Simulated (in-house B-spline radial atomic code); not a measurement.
**Np¹⁰⁺: excited configurations in jj coupling**

Wanted: excitation energies of Np¹⁰⁺ as differences of total energies (ΔSCF).

The numbers are computed with in-house B-spline radial atomic code version 1 (Dirac-Hartree-Fock, average of configuration, Fermi nucleus, basis-set limit), except any that are marked as measured or tabulated.

## (1) Starting point

```
element       : neptunium (Z = 93)
charge        : +10
electrons     : 83
configuration : 1s2 2s2 2p6 3s2 3p6 3d10 4s2 4p6 4d10 4f14 5s2 5p6 5d10 5f-1 6s2 6p-2
Hamiltonian   : Dirac-Coulomb
nucleus       : Fermi, rms radius 5.744 fm
```

In configurations, a minus sign after the shell means j = l − 1/2 and a plus sign j = l + 1/2; the count of electrons follows.

Settings, as recorded:

```ini
Z = 93
electrons = 83.0
configuration = 1s2 2s2 2p6 3s2 3p6 3d10 4s2 4p6 4d10 4f14 5s2 5p6 5d10 5f-1 6s2 6p-2
hamiltonian = dirac
method = hf
spin_polarised = False
nucleus = fermi
rms_radius = 5.743554869145866
mass_number = 237
atomic_mass = 237.04817164
speed_of_light = 137.035999084
```

The reference is known from an earlier run: -28824.159945 hartree in all. Up to eight levels, counted from the top:

```
orbital  occupation  energy (eV)  <r> (bohr)
  5s1/2           2      -501.86      0.6546
  5p1/2           2      -432.87      0.6789
  5p3/2           4      -370.82      0.7523
  5d3/2           4      -265.50      0.8292
  5d5/2           6      -254.30      0.8506
  6s1/2           2      -184.06       1.320
  6p1/2           2      -161.29       1.411
  5f5/2           1      -145.63       1.084
```

## (2) 1s2 2s2 2p6 3s2 3p6 3d10 4s2 4p6 4d10 4f14 5s2 5p6 5d10 5f-1 6s2 6p-1 8f+1

Settings: those of step 1 with these lines changed.

```diff
@@ -2,3 +2,3 @@
 electrons = 83.0
-configuration = 1s2 2s2 2p6 3s2 3p6 3d10 4s2 4p6 4d10 4f14 5s2 5p6 5d10 5f-1 6s2 6p-2
+configuration = 1s2 2s2 2p6 3s2 3p6 3d10 4s2 4p6 4d10 4f14 5s2 5p6 5d10 5f-1 6s2 6p-1 8f+1
 hamiltonian = dirac
```

Main fields of the result record, rounded:

```text
{
  "status": "converged",
  "iterations": 9,
  "energy [hartree]": {"total": -28819.6147855, "kinetic": 35433.6725216, "nuclear": -74028.2471902, "coulomb": 10243.7321568, "exact_exchange": -468.77227373},
  "breit [hartree]": {"gaunt": 43.71055, "retardation": -4.602352, "frequency_dependence": -1.057464},
  "qed [hartree]": {"self_energy": 35.51258, "uehling": -9.00643, "wichmann_kroll": 0.4853562},
  "total_with_corrections [hartree]": -28754.534756,
  "orbitals [hartree, bohr; first row names the columns]": [
    ["name", "occ", "eps", "<r>"],
    ["1s1/2", 2.0, -4398.9782, 0.01344],
    ["2s1/2", 2.0, -836.8041, 0.055592],
    ["2p1/2", 2.0, -806.43828, 0.045007],
    ["2p3/2", 4.0, -657.83768, 0.055334],
    ["3s1/2", 2.0, -219.57269, 0.14467],
    ["3p1/2", 2.0, -205.79003, 0.13596],
    ["3p3/2", 4.0, -171.09548, 0.15445],
    ["3d3/2", 4.0, -149.43978, 0.13331],
    ["3d5/2", 6.0, -142.4878, 0.13876],
    ["4s1/2", 2.0, -62.378121, 0.31417],
    ["4p1/2", 2.0, -56.103853, 0.31252],
    ["4p3/2", 4.0, -46.879713, 0.34781],
    ["4d3/2", 4.0, -36.873373, 0.34424],
    ["4d5/2", 6.0, -35.166615, 0.35492],
    ["4f5/2", 6.0, -21.967836, 0.34359],
    ["4f7/2", 8.0, -21.512241, 0.3489],
    ["5s1/2", 2.0, -18.909712, 0.6543],
    ["5p1/2", 2.0, -16.360185, 0.67963],
    ["5p3/2", 4.0, -14.091103, 0.751],
    ["5d3/2", 4.0, -10.205474, 0.82511],
    ["5d5/2", 6.0, -9.8006886, 0.84759],
    ["5f5/2", 1.0, -5.7722381, 1.0667],
    ["6s1/2", 2.0, -7.097751, 1.3067],
    ["6p1/2", 1.0, -6.3220085, 1.3912],
    ["8f7/2", 1.0, -1.3687648, 5.526]
  ],
  "sum_r [bohr^k]": {"-1": 796.1602, "1": 38.65329, "2": 58.80827},
  "energy_minus_base [hartree]": 4.54515993,
  "energy_minus_base_with_corrections [hartree]": 4.53518005
}
```

Wall time 2.6 s (1 thread, shared host).

energy_minus_base is the energy less that of the reference run.

## (3) 1s2 2s2 2p6 3s2 3p6 3d10 4s2 4p6 4d10 4f14 5s2 5p6 5d-3 5d+6 5f-1 6s2 6p-2 7s1

Settings, as recorded:

```ini
Z = 93
electrons = 83.0
configuration = 1s2 2s2 2p6 3s2 3p6 3d10 4s2 4p6 4d10 4f14 5s2 5p6 5d-3 5d+6 5f-1 6s2 6p-2 7s1
hamiltonian = dirac
method = hf
spin_polarised = False
nucleus = fermi
rms_radius = 5.743554869145866
mass_number = 237
atomic_mass = 237.04817164
speed_of_light = 137.035999084
```

From the record:

```text
{
  "status": "converged",
  "iterations": 9,
  "energy [hartree]": {"total": -28818.1259065, "kinetic": 35434.8272206, "nuclear": -74022.7975423, "coulomb": 10237.7154623, "exact_exchange": -467.871047105},
  "breit [hartree]": {"gaunt": 43.71616, "retardation": -4.602879, "frequency_dependence": -1.057344},
  "qed [hartree]": {"self_energy": 35.51932, "uehling": -9.008092, "wichmann_kroll": 0.4854472},
  "total_with_corrections [hartree]": -28753.0355113,
  "orbitals [hartree, bohr; first row names the columns]": [
    ["name", "occ", "eps", "<r>"],
    ["1s1/2", 2.0, -4399.0701, 0.01344],
    ["2s1/2", 2.0, -836.92642, 0.055592],
    ["2p1/2", 2.0, -806.5544, 0.045007],
    ["2p3/2", 4.0, -657.96146, 0.055334],
    ["3s1/2", 2.0, -219.68445, 0.14466],
    ["3p1/2", 2.0, -205.90449, 0.13595],
    ["3p3/2", 4.0, -171.20418, 0.15445],
    ["3d3/2", 4.0, -149.54306, 0.13331],
    ["3d5/2", 6.0, -142.60075, 0.13875],
    ["4s1/2", 2.0, -62.472288, 0.31412],
    ["4p1/2", 2.0, -56.194057, 0.31246],
    ["4p3/2", 4.0, -46.969356, 0.34774],
    ["4d3/2", 4.0, -36.94392, 0.3446],
    ["4d5/2", 6.0, -35.256188, 0.35479],
    ["4f5/2", 6.0, -22.050103, 0.34325],
    ["4f7/2", 8.0, -21.600433, 0.34866],
    ["5s1/2", 2.0, -18.932942, 0.65205],
    ["5p1/2", 2.0, -16.31942, 0.6753],
    ["5p3/2", 4.0, -14.090589, 0.74804],
    ["5d3/2", 3.0, -10.195449, 0.82075],
    ["5d5/2", 6.0, -9.7854451, 0.84173],
    ["5f5/2", 1.0, -5.6706213, 1.0567],
    ["6s1/2", 2.0, -7.0500709, 1.2963],
    ["6p1/2", 2.0, -6.1735822, 1.3855],
    ["7s1/2", 1.0, -3.6513934, 2.3273]
  ],
  "sum_r [bohr^k]": {"-1": 796.1016, "1": 35.90128, "2": 31.59356},
  "energy_minus_base [hartree]": 6.03403886,
  "energy_minus_base_with_corrections [hartree]": 6.03442479
}
```

Wall time 3.1 s (1 thread, shared host).

## (4) Configuration 1s2 2s2 2p6 3s2 3p6 3d10 4s2 4p6 4d10 4f14 5s2 5p6 5d10 6s2 6p-2 9g-1

Settings, as recorded:

```ini
Z = 93
electrons = 83.0
configuration = 1s2 2s2 2p6 3s2 3p6 3d10 4s2 4p6 4d10 4f14 5s2 5p6 5d10 6s2 6p-2 9g-1
hamiltonian = dirac
method = hf
spin_polarised = False
nucleus = fermi
rms_radius = 5.743554869145866
mass_number = 237
atomic_mass = 237.04817164
speed_of_light = 137.035999084
```

From the record:

```text
{
  "status": "converged",
  "iterations": 9,
  "energy [hartree]": {"total": -28819.6438251, "kinetic": 35436.0218243, "nuclear": -74011.4043128, "coulomb": 10224.9615095, "exact_exchange": -469.22284611},
  "breit [hartree]": {"gaunt": 43.72471, "retardation": -4.603978, "frequency_dependence": -1.057245},
  "qed [hartree]": {"self_energy": 35.51495, "uehling": -9.006995, "wichmann_kroll": 0.485391},
  "total_with_corrections [hartree]": -28754.5492095,
  "orbitals [hartree, bohr; first row names the columns]": [
    ["name", "occ", "eps", "<r>"],
    ["1s1/2", 2.0, -4399.1755, 0.01344],
    ["2s1/2", 2.0, -837.0393, 0.055593],
    ["2p1/2", 2.0, -806.67117, 0.045008],
    ["2p3/2", 4.0, -658.07233, 0.055336],
    ["3s1/2", 2.0, -219.83436, 0.14467],
    ["3p1/2", 2.0, -206.05207, 0.13596],
    ["3p3/2", 4.0, -171.35711, 0.15445],
    ["3d3/2", 4.0, -149.6933, 0.13331],
    ["3d5/2", 6.0, -142.74944, 0.13876],
    ["4s1/2", 2.0, -62.631968, 0.31414],
    ["4p1/2", 2.0, -56.362891, 0.31244],
    ["4p3/2", 4.0, -47.129837, 0.34778],
    ["4d3/2", 4.0, -37.123012, 0.3442],
    ["4d5/2", 6.0, -35.416151, 0.35486],
    ["4f5/2", 6.0, -22.209022, 0.34355],
    ["4f7/2", 8.0, -21.76413, 0.34877],
    ["5s1/2", 2.0, -19.14397, 0.65328],
    ["5p1/2", 2.0, -16.589983, 0.67672],
    ["5p3/2", 4.0, -14.310238, 0.74949],
    ["5d3/2", 4.0, -10.375926, 0.82274],
    ["5d5/2", 6.0, -10.006777, 0.84436],
    ["6s1/2", 2.0, -7.297482, 1.2991],
    ["6p1/2", 2.0, -6.42899, 1.3846],
    ["9g7/2", 1.0, -0.80135045, 9.2989]
  ],
  "sum_r [bohr^k]": {"-1": 795.9791, "1": 42.67729, "2": 123.581},
  "energy_minus_base [hartree]": 4.51612029,
  "energy_minus_base_with_corrections [hartree]": 4.52072657
}
```

Wall time 2.8 s (1 thread, shared host).

## (5) 1s2 2s2 2p6 3s2 3p6 3d10 4s2 4p6 4d10 4f14 5s2 5p6 5d10 5f-1 6s2 6p+2

Settings: those of step 4 with these lines changed.

```diff
@@ -2,3 +2,3 @@
 electrons = 83.0
-configuration = 1s2 2s2 2p6 3s2 3p6 3d10 4s2 4p6 4d10 4f14 5s2 5p6 5d10 6s2 6p-2 9g-1
+configuration = 1s2 2s2 2p6 3s2 3p6 3d10 4s2 4p6 4d10 4f14 5s2 5p6 5d10 5f-1 6s2 6p+2
 hamiltonian = dirac
```

From the record:

```text
{
  "status": "converged",
  "iterations": 9,
  "energy [hartree]": {"total": -28823.0805861, "kinetic": 35435.5741102, "nuclear": -74065.528999, "coulomb": 10276.0657798, "exact_exchange": -469.191477095},
  "breit [hartree]": {"gaunt": 43.71112, "retardation": -4.603483, "frequency_dependence": -1.059253},
  "qed [hartree]": {"self_energy": 35.51269, "uehling": -9.005814, "wichmann_kroll": 0.485321},
  "total_with_corrections [hartree]": -28758.0022071,
  "orbitals [hartree, bohr; first row names the columns]": [
    ["name", "occ", "eps", "<r>"],
    ["1s1/2", 2.0, -4398.569, 0.01344],
    ["2s1/2", 2.0, -836.39572, 0.055592],
    ["2p1/2", 2.0, -806.022, 0.045008],
    ["2p3/2", 4.0, -657.43233, 0.055334],
    ["3s1/2", 2.0, -219.17314, 0.14467],
    ["3p1/2", 2.0, -205.38318, 0.13597],
    ["3p3/2", 4.0, -170.69962, 0.15445],
    ["3d3/2", 4.0, -149.03714, 0.13331],
    ["3d5/2", 6.0, -142.08743, 0.13876],
    ["4s1/2", 2.0, -61.985772, 0.31416],
    ["4p1/2", 2.0, -55.700708, 0.31258],
    ["4p3/2", 4.0, -46.492783, 0.34777],
    ["4d3/2", 4.0, -36.476555, 0.34427],
    ["4d5/2", 6.0, -34.774599, 0.35496],
    ["4f5/2", 6.0, -21.57219, 0.34365],
    ["4f7/2", 8.0, -21.118664, 0.34898],
    ["5s1/2", 2.0, -18.535387, 0.65428],
    ["5p1/2", 2.0, -15.963704, 0.68035],
    ["5p3/2", 4.0, -13.72874, 0.75092],
    ["5d3/2", 4.0, -9.8224748, 0.82508],
    ["5d5/2", 6.0, -9.4337586, 0.85028],
    ["5f5/2", 1.0, -5.4019117, 1.0742],
    ["6s1/2", 2.0, -6.7978859, 1.3207],
    ["6p3/2", 2.0, -5.4178641, 1.5379]
  ],
  "sum_r [bohr^k]": {"-1": 796.561, "1": 34.86581, "2": 27.73202},
  "energy_minus_base [hartree]": 1.07935932,
  "energy_minus_base_with_corrections [hartree]": 1.06772902
}
```

Run time: 3.3 s. Hardware: 1 thread, shared host.

## (6) 1s2 2s2 2p6 3s2 3p6 3d10 4s2 4p6 4d10 4f14 5s2 5p6 5d10 5f+1 6s2 6p-2

Settings: those of step 5 with these lines changed.

```diff
@@ -2,3 +2,3 @@
 electrons = 83.0
-configuration = 1s2 2s2 2p6 3s2 3p6 3d10 4s2 4p6 4d10 4f14 5s2 5p6 5d10 5f-1 6s2 6p+2
+configuration = 1s2 2s2 2p6 3s2 3p6 3d10 4s2 4p6 4d10 4f14 5s2 5p6 5d10 5f+1 6s2 6p-2
 hamiltonian = dirac
```

From the record:

```text
{
  "status": "converged",
  "iterations": 10,
  "energy [hartree]": {"total": -28824.0929314, "kinetic": 35439.6599881, "nuclear": -74077.4466755, "coulomb": 10283.3940701, "exact_exchange": -469.700314014},
  "breit [hartree]": {"gaunt": 43.71942, "retardation": -4.603442, "frequency_dependence": -1.057165},
  "qed [hartree]": {"self_energy": 35.51324, "uehling": -9.006619, "wichmann_kroll": 0.4853709},
  "total_with_corrections [hartree]": -28759.0043494,
  "orbitals [hartree, bohr; first row names the columns]": [
    ["name", "occ", "eps", "<r>"],
    ["1s1/2", 2.0, -4398.4579, 0.01344],
    ["2s1/2", 2.0, -836.30568, 0.055593],
    ["2p1/2", 2.0, -805.94085, 0.045007],
    ["2p3/2", 4.0, -657.3389, 0.055335],
    ["3s1/2", 2.0, -219.08579, 0.14467],
    ["3p1/2", 2.0, -205.30231, 0.13596],
    ["3p3/2", 4.0, -170.61123, 0.15446],
    ["3d3/2", 4.0, -148.94365, 0.13331],
    ["3d5/2", 6.0, -142.00611, 0.13876],
    ["4s1/2", 2.0, -61.897999, 0.31419],
    ["4p1/2", 2.0, -55.627882, 0.3125],
    ["4p3/2", 4.0, -46.400824, 0.34785],
    ["4d3/2", 4.0, -36.392033, 0.3443],
    ["4d5/2", 6.0, -34.688786, 0.35498],
    ["4f5/2", 6.0, -21.475974, 0.34376],
    ["4f7/2", 8.0, -21.041708, 0.34894],
    ["5s1/2", 2.0, -18.448549, 0.65461],
    ["5p1/2", 2.0, -15.893304, 0.67838],
    ["5p3/2", 4.0, -13.644245, 0.75241],
    ["5d3/2", 4.0, -9.71004, 0.82814],
    ["5d5/2", 6.0, -9.3843983, 0.851],
    ["5f7/2", 1.0, -5.284663, 1.0933],
    ["6s1/2", 2.0, -6.7662574, 1.3198],
    ["6p1/2", 2.0, -5.9162203, 1.4124]
  ],
  "sum_r [bohr^k]": {"-1": 796.6892, "1": 34.65221, "2": 27.00187},
  "energy_minus_base [hartree]": 0.0670139637,
  "energy_minus_base_with_corrections [hartree]": 0.065586649
}
```

It took 3.3 s on 1 thread, shared host.

## (7) The excitation energies

| net move | configuration | energy above the reference (eV) | with Breit, QED, recoil (eV) | largest <r> (bohr) |
| --- | --- | --- | --- | --- |
| 5f5/2 → 5f7/2 | 1s2 2s2 2p6 3s2 3p6 3d10 4s2 4p6 4d10 4f14 5s2 5p6 5d10 5f+1 6s2 6p-2 | 1.824 | 1.785 | 1.41 |
| 2×6p1/2 → 2×6p3/2 | 1s2 2s2 2p6 3s2 3p6 3d10 4s2 4p6 4d10 4f14 5s2 5p6 5d10 5f-1 6s2 6p+2 | 29.371 | 29.054 | 1.54 |
| 5f5/2 → 9g7/2 | 1s2 2s2 2p6 3s2 3p6 3d10 4s2 4p6 4d10 4f14 5s2 5p6 5d10 6s2 6p-2 9g-1 | 122.89 | 123.02 | 9.30 |
| 6p1/2 → 8f7/2 | 1s2 2s2 2p6 3s2 3p6 3d10 4s2 4p6 4d10 4f14 5s2 5p6 5d10 5f-1 6s2 6p-1 8f+1 | 123.68 | 123.41 | 5.53 |
| 5d3/2 → 7s | 1s2 2s2 2p6 3s2 3p6 3d10 4s2 4p6 4d10 4f14 5s2 5p6 5d-3 5d+6 5f-1 6s2 6p-2 7s1 | 164.19 | 164.21 | 2.33 |

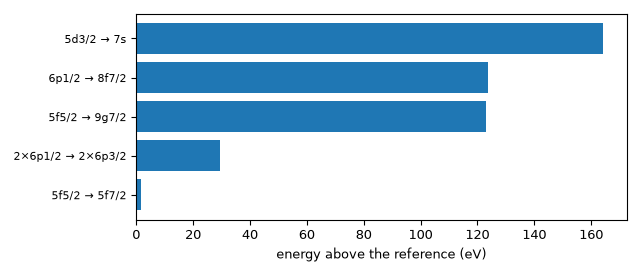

Energy of each configuration above the reference.

What this shows: The lowest of them is 5f5/2 → 5f7/2 at 1.824 eV and the highest 5d3/2 → 7s at 164.19 eV. 1 of them lies more than 2 % above the ionisation threshold that Koopmans' theorem gives (145.63 eV), where such states can decay by emitting an electron. These are averages over configurations, without correlation, not spectroscopic levels.
